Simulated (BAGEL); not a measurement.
# CASCI(6 orbitals)/ANO-RCC-MB (DKH2, density fitting with svp-jkfit, 2 roots) run of SiH2OF (SMILES O[SiH]F)

Aim: the energy difference between two shapes of SiH2OF at CASCI(6 orbitals)/ANO-RCC-MB (DKH2, density fitting with svp-jkfit, 2 roots), from 2 runs. 

The calculation is run with BAGEL 1.2.2.

6 further runs of the same task are left out: 6 set aside as unsound or not needed.

### 1 Starting point

SiH2OF has 5 atoms, charge 0, and is taken as a doublet. As SMILES, `O[SiH]F`. The shape is that of a PBE0-D4/def2-TZVP optimisation. This is one conformer, not always the lowest.

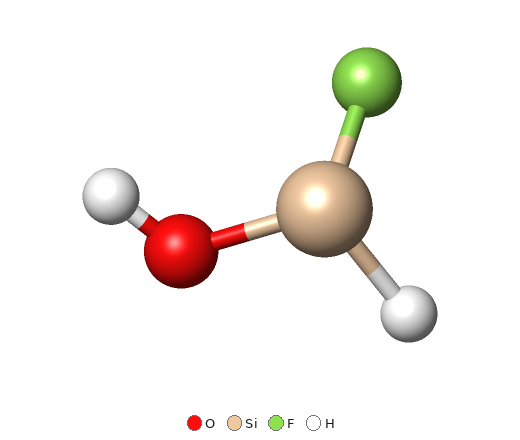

The structure, seen from a chosen angle (oxygen red, silicon light orange, fluorine green, hydrogen white).

### 2 The energy at CASCI(6 orbitals)/ANO-RCC-MB (DKH2, density fitting with svp-jkfit, 2 roots)

Contents of calc.json:

```json
{ "bagel": [

{
  "title": "molecule",
  "basis": "ano-rcc-mb.json",
  "df_basis": "svp-jkfit",
  "angstrom": true,
  "dkh": true,
  "geometry": [
    { "atom": "O", "xyz": [   -0.615200,   -0.884600,   -0.276300 ] },
    { "atom": "Si", "xyz": [    0.283900,    0.245700,    0.493100 ] },
    { "atom": "F", "xyz": [    0.207000,    1.646500,   -0.283100 ] },
    { "atom": "H", "xyz": [   -1.564500,   -0.765100,   -0.338000 ] },
    { "atom": "H", "xyz": [    1.688800,   -0.242600,    0.404400 ] }
  ]
},
{ "title": "hf", "charge": 1 },
{ "title": "fci", "nstate": 2, "ncore": 14, "nspin": 1, "norb": 6, "dipoles": true }

]}
```

The basis set ANO-RCC-MB is read from a file made from the Basis Set Exchange's data (not shown).

Started as:

```bash
$ BAGEL_NUM_THREADS=1 BAGEL calc.json > calc.out
```

Log:

```text
* using 1 threads per process

  ===============================================================
  ===============================================================

  *** Geometry ***

  { "atom" : "O", "xyz" : [     -1.162560,     -1.671652,     -0.522131 ] },
  { "atom" : "Si", "xyz" : [      0.536493,      0.464306,      0.931824 ] },
  { "atom" : "F", "xyz" : [      0.391173,      3.111434,     -0.534981 ] },
  { "atom" : "H", "xyz" : [     -2.956477,     -1.445829,     -0.638727 ] },
  { "atom" : "H", "xyz" : [      3.191369,     -0.458448,      0.764205 ] },

  Number of auxiliary basis functions:      318

  Since a DF basis is specified, we compute 2- and 3-index integrals:
    o Being stored without compression. Storage requirement is 0.001 GB

  Number of basis functions:       21
  Number of electrons      :       33

    * METHOD: MOLECULE                             0.09

  *** RHF ***

  === Nuclear Repulsion ===
   110.1367669093

      * DIIS with orbital gradients will be used.

  === RHF iteration (ano-rcc-mb.json) ===
      0       -464.56554107          0.02090290           0.00
      1       -464.63675560          0.00891367           0.00
      2       -464.64582765          0.00172880           0.00
      3       -464.64662935          0.00078993           0.00
      4       -464.64681429          0.00021692           0.00
      5       -464.64683636          0.00004509           0.00
      6       -464.64683726          0.00001522           0.00
      7       -464.64683737          0.00000571           0.00
      8       -464.64683739          0.00000226           0.00
      9       -464.64683739          0.00000082           0.00
     10       -464.64683739          0.00000034           0.00
     11       -464.64683739          0.00000014           0.00
     12       -464.64683739          0.00000005           0.00
     13       -464.64683739          0.00000002           0.00
     14       -464.64683739          0.00000001           0.00
    * SCF iteration converged.

    * Permanent dipole moment:
           (    0.258284,     0.402562,    -1.595353) a.u.

    * METHOD: HF                                   0.19

  ---------------------------
        FCI calculation
  ---------------------------

  Performs exactly the same way as Knowles & Handy 1984 CPL

  o alpha-beta strings
      length:            35
  o size of the space
      determinant space:  300
      spin-adapted space: 210

  o single displacement lists (alpha)
      length:           240
  o single displacement lists (beta)
      length:           150

     guess   0:   closed 11....               open ..1...
     guess   1:   closed 1.1...               open .1....

  === FCI iteration ===

      0  0      -464.98645194     7.87e-03      0.00
      0  1      -464.71130680     9.35e-03      0.00

      1  0      -465.00339788     2.36e-03      0.00
      1  1      -464.74821066     3.67e-03      0.00

      2  0      -465.00445617     5.62e-04      0.00
      2  1      -464.75322015     1.69e-03      0.00

      3  0      -465.00452003     1.19e-04      0.00
      3  1      -464.75523991     1.56e-03      0.00

      4  0      -465.00452288     2.62e-05      0.00
      4  1      -464.75809617     2.12e-03      0.00

      5  0      -465.00452300     5.68e-06      0.00
      5  1      -464.76077069     1.42e-03      0.00

      6  0      -465.00452301     1.12e-06      0.00
      6  1      -464.76184645     8.25e-04      0.00

      7  0      -465.00452301     2.09e-07      0.00
      7  1      -464.76205646     2.70e-04      0.00

      8  0      -465.00452301     4.05e-08      0.00
      8  1      -464.76207582     7.06e-05      0.00

      9  0      -465.00452301     6.75e-09      0.00
      9  1      -464.76207716     1.86e-05      0.00

     10  0      -465.00452301     1.07e-09      0.00
     10  1      -464.76207726     6.15e-06      0.00

     11  0      -465.00452301     1.91e-10      0.00
     11  1      -464.76207727     1.70e-06      0.00

     12  0 *    -465.00452301     3.34e-11      0.00
     12  1      -464.76207727     5.76e-07      0.00

     13  0 *    -465.00452301     3.25e-11      0.00
     13  1      -464.76207727     1.76e-07      0.00

     14  0 *    -465.00452301     3.23e-11      0.00
     14  1      -464.76207727     5.20e-08      0.00

     15  0 *    -465.00452301     3.15e-11      0.00
     15  1      -464.76207727     1.52e-08      0.00

     16  0 *    -465.00452301     3.15e-11      0.00
     16  1      -464.76207727     3.54e-09      0.00

     17  0 *    -465.00452301     3.14e-11      0.00
     17  1      -464.76207727     7.88e-10      0.00

     18  0 *    -465.00452301     3.14e-11      0.00
     18  1      -464.76207727     1.62e-10      0.00

     19  0 *    -465.00452301     3.14e-11      0.00
     19  1 *    -464.76207727     3.44e-11      0.00

     * ci vector, state   0, <S^2> = 0.7500
       22a...     0.9893959744

     * ci vector, state   1, <S^2> = 0.7500
       a22...    -0.7777423593
       2a2...     0.5643342417
       a2b.a.     0.0988624465
       a2a.b.     0.0894130913
       aa2.b.    -0.0817523727
       22..a.     0.0699667666
       aa2b..     0.0675468769
       ab2.a.    -0.0599618578
       22...a     0.0577562257
       .22.a.    -0.0569697098
       ab2a..     0.0558725724
       2ab..a     0.0545143481

    * Permanent dipole moment: state 0
           (    0.631608,     0.295752,    -0.411472) a.u.

    * Permanent dipole moment: state 1
           (    0.886032,     0.876459,     1.013666) a.u.

    * Permanent dipole moment: states 1 0
           (   -0.189350,     0.155105,     0.052229) a.u.

    * METHOD: FCI                                  0.01

  ===============================================================
```

Wall time 0.46 s (1 thread of Arm Neoverse V1, shared host).

### 3 The distorted shape, same level

Contents of job.json:

```json
{ "bagel": [

{
  "title": "molecule",
  "basis": "ano-rcc-mb.json",
  "df_basis": "svp-jkfit",
  "angstrom": true,
  "dkh": true,
  "geometry": [
    { "atom": "O", "xyz": [   -0.640075,   -0.901098,   -0.253131 ] },
    { "atom": "Si", "xyz": [    0.224192,    0.276547,    0.472282 ] },
    { "atom": "F", "xyz": [    0.224881,    1.680035,   -0.257428 ] },
    { "atom": "H", "xyz": [   -1.598152,   -0.799384,   -0.325218 ] },
    { "atom": "H", "xyz": [    1.691415,   -0.278686,    0.427267 ] }
  ]
},
{ "title": "hf", "charge": 1 },
{ "title": "fci", "nstate": 2, "ncore": 14, "nspin": 1, "norb": 6, "dipoles": true }

]}
```

The basis set ANO-RCC-MB is read from a file made from the Basis Set Exchange's data (not shown).

Started as:

```bash
$ BAGEL_NUM_THREADS=1 BAGEL job.json > job.out
```

Log:

```text
* using 1 threads per process

  ===============================================================
  ===============================================================

  *** Geometry ***

  { "atom" : "O", "xyz" : [     -1.209566,     -1.702828,     -0.478348 ] },
  { "atom" : "Si", "xyz" : [      0.423661,      0.522598,      0.892484 ] },
  { "atom" : "F", "xyz" : [      0.424964,      3.174806,     -0.486468 ] },
  { "atom" : "H", "xyz" : [     -3.020070,     -1.510617,     -0.614573 ] },
  { "atom" : "H", "xyz" : [      3.196311,     -0.526640,      0.807418 ] },

  Number of auxiliary basis functions:      318

  Since a DF basis is specified, we compute 2- and 3-index integrals:
    o Being stored without compression. Storage requirement is 0.001 GB

  Number of basis functions:       21
  Number of electrons      :       33

    * METHOD: MOLECULE                             0.09

  *** RHF ***

  === Nuclear Repulsion ===
   110.1294727719

      * DIIS with orbital gradients will be used.

  === RHF iteration (ano-rcc-mb.json) ===
      0       -464.57142464          0.02051995           0.00
      1       -464.63916023          0.00870223           0.00
      2       -464.64774289          0.00170177           0.00
      3       -464.64849720          0.00076155           0.00
      4       -464.64866808          0.00020979           0.00
      5       -464.64868903          0.00004404           0.00
      6       -464.64868986          0.00001376           0.00
      7       -464.64868995          0.00000485           0.00
      8       -464.64868996          0.00000188           0.00
      9       -464.64868996          0.00000072           0.00
     10       -464.64868996          0.00000029           0.00
     11       -464.64868996          0.00000011           0.00
     12       -464.64868996          0.00000004           0.00
     13       -464.64868996          0.00000001           0.00
     14       -464.64868996          0.00000001           0.00
    * SCF iteration converged.

    * Permanent dipole moment:
           (    0.349243,     0.384200,    -1.453764) a.u.

    * METHOD: HF                                   0.19

  ---------------------------
        FCI calculation
  ---------------------------

  Performs exactly the same way as Knowles & Handy 1984 CPL

  o alpha-beta strings
      length:            35
  o size of the space
      determinant space:  300
      spin-adapted space: 210

  o single displacement lists (alpha)
      length:           240
  o single displacement lists (beta)
      length:           150

     guess   0:   closed 11....               open ..1...
     guess   1:   closed 1.1...               open .1....

  === FCI iteration ===

      0  0      -464.98134562     8.64e-03      0.00
      0  1      -464.71179824     9.37e-03      0.00

      1  0      -465.00255298     2.37e-03      0.00
      1  1      -464.75546238     3.25e-03      0.00

      2  0      -465.00381913     5.03e-04      0.00
      2  1      -464.75915396     1.04e-03      0.00

      3  0      -465.00387277     9.21e-05      0.00
      3  1      -464.75964130     5.45e-04      0.00

      4  0      -465.00387469     2.10e-05      0.00
      4  1      -464.75978325     2.64e-04      0.00

      5  0      -465.00387478     4.31e-06      0.00
      5  1      -464.75981827     1.35e-04      0.00

      6  0      -465.00387479     1.01e-06      0.00
      6  1      -464.75982894     8.10e-05      0.00

      7  0      -465.00387479     2.34e-07      0.00
      7  1      -464.75983183     3.71e-05      0.00

      8  0      -465.00387479     4.56e-08      0.00
      8  1      -464.75983275     2.86e-05      0.00

      9  0      -465.00387479     8.46e-09      0.00
      9  1      -464.75983329     2.00e-05      0.00

     10  0      -465.00387479     1.40e-09      0.00
     10  1      -464.75983349     9.10e-06      0.00

     11  0      -465.00387479     2.60e-10      0.00
     11  1      -464.75983351     2.72e-06      0.00

     12  0 *    -465.00387479     4.75e-11      0.00
     12  1      -464.75983351     8.01e-07      0.00

     13  0 *    -465.00387479     4.74e-11      0.00
     13  1      -464.75983352     2.58e-07      0.00

     14  0 *    -465.00387479     4.73e-11      0.00
     14  1      -464.75983352     6.49e-08      0.00

     15  0 *    -465.00387479     4.73e-11      0.00
     15  1      -464.75983352     1.51e-08      0.00

     16  0 *    -465.00387479     4.73e-11      0.00
     16  1      -464.75983352     3.88e-09      0.00

     17  0 *    -465.00387479     4.71e-11      0.00
     17  1      -464.75983352     9.37e-10      0.00

     18  0 *    -465.00387479     4.71e-11      0.00
     18  1      -464.75983352     2.43e-10      0.00

     19  0 *    -465.00387479     4.71e-11      0.00
     19  1 *    -464.75983352     5.90e-11      0.00

     * ci vector, state   0, <S^2> = 0.7500
       22a...    -0.9863814667
       2.a..2    -0.0631620834

     * ci vector, state   1, <S^2> = 0.7500
       2a2...     0.9243883787
       2ab..a     0.1544030934
       22.a..     0.1524501053
       22..a.     0.1315462729
       22...a     0.1268235377
       2ba..a     0.1070170983
       2.2..a     0.1024128573
       2a..2.    -0.0585494890
       b2aa..    -0.0526804855

    * Permanent dipole moment: state 0
           (    0.742007,     0.215348,    -0.342267) a.u.

    * Permanent dipole moment: state 1
           (    0.131560,     0.608446,     0.606136) a.u.

    * Permanent dipole moment: states 1 0
           (    0.252374,     0.011578,    -0.059591) a.u.

    * METHOD: FCI                                  0.01

  ===============================================================
```

It took 0.46 s on 1 thread of Arm Neoverse V1, shared host.

### 4 What came out

Level: CASCI(6 orbitals)/ANO-RCC-MB (DKH2, density fitting with svp-jkfit, 2 roots), 14 inactive orbitals.

| quantity | value |
| --- | --- |
| first shape: energy of the lowest of 2 roots | -465.00452 Eh |
| first shape: dipole moment (lowest root) | 2.06 D |
| first shape: lowest excitation energy | 6.60 eV |
| distorted shape: energy of the lowest of 2 roots | -465.00387 Eh |
| distorted shape: dipole moment (lowest root) | 2.15 D |
| distorted shape: lowest excitation energy | 6.64 eV |
| energy change with the atoms displaced | 0.018 eV |

In words: With the atoms displaced the energy rises by 0.02 eV (1.7 kJ/mol). The first shape isn't relaxed at this level, so the change isn't measured from a minimum. The minimal basis adds a large error of its own. Excitation energies in a minimal basis are rough.
